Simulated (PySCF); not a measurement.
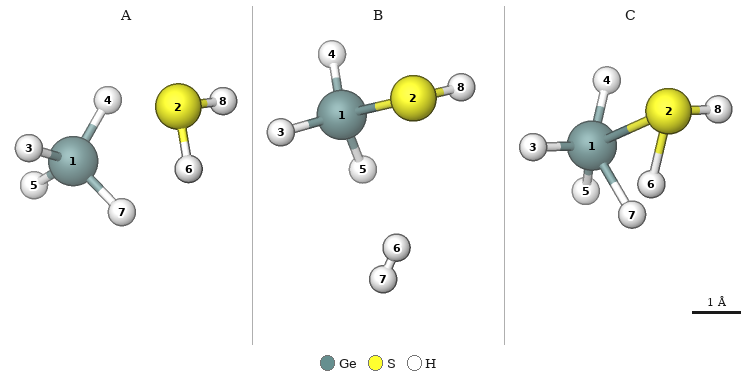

Three geometries of GeH$_{6}$S: a saddle point and the two minima that it joins, in shuffled order. Style: ball-and-stick. Shown from a free direction. Sticks join atoms that are closer than about 1.2 times the sum of their covalent radii (a little more with hydrogen).

Stationary points at PBE0-D4/def2-TZVP, single-point energies with CCSD(T)/CBS, BHLYP-D4, B3LYP-D4, PBE0-D4 (def2-TZVPP where no basis is named; PySCF 2.14.0). The energies are electronic, without zero-point or thermal terms, and both ends are the minima reached downhill from the saddle, with any fragments still in contact. CCSD(T)/CBS stands for a frozen-core estimate: MP2 correlation extrapolated from def2-TZVPP and def2-QZVPP, CCSD(T) minus MP2 from the smaller set.

Identify the saddle point and describe the reaction.

Frame C is the saddle point. Counted by bonded pieces, B holds GeH₄S + H₂ and A holds GeH₄ + H₂S. From B over the saddle to A, bonds form: Ge1–H7 (3.85 → 1.84 → 1.54 Å), S2–H6 (3.17 → 1.69 → 1.34 Å). Bonds break: Ge1–S2 (2.23 → 2.65 → 3.87 Å), H6–H7 (0.75 → 0.98 → 3.18 Å). The saddle has one imaginary mode, 1421i cm⁻¹. With CCSD(T)/CBS the barrier is 61.8 kcal/mol from B and 56.9 kcal/mol from A, and A lies 4.9 kcal/mol above B.

```csv
level,barrier from B (kcal/mol),barrier from A (kcal/mol),A less B (kcal/mol)
CCSD(T)/CBS,61.8,56.9,4.9
BHLYP-D4,63.4,59.5,3.8
B3LYP-D4,57.7,53.3,4.4
PBE0-D4,55.3,50.3,4.9
```

Against CCSD(T)/CBS, BHLYP-D4 comes closest on the barrier from B (+1.5 kcal/mol) and PBE0-D4 misses most (−6.6 kcal/mol).

Limits of the set-up: the start holds two separate molecules, 3.1 Å apart at their closest, whose relative position is a soft coordinate.

Wall times with 8 atoms in the input, where recorded: B3LYP-D4/def2-TZVPP (3 runs), 4.3 to 4.7 s each; PBE0-D4/def2-TZVPP (3 runs), 4.5 to 4.8 s each; BHLYP-D4/def2-TZVPP (3 runs), 4.3 to 4.9 s each; PBE0-D4/def2-TZVP vibrational analysis (3 runs), 55 to 67 s each. They ran on 4 threads of Intel Xeon 6975P-C. Each time covers all that its run computed. The hosts were shared with other jobs, which can slow a run.
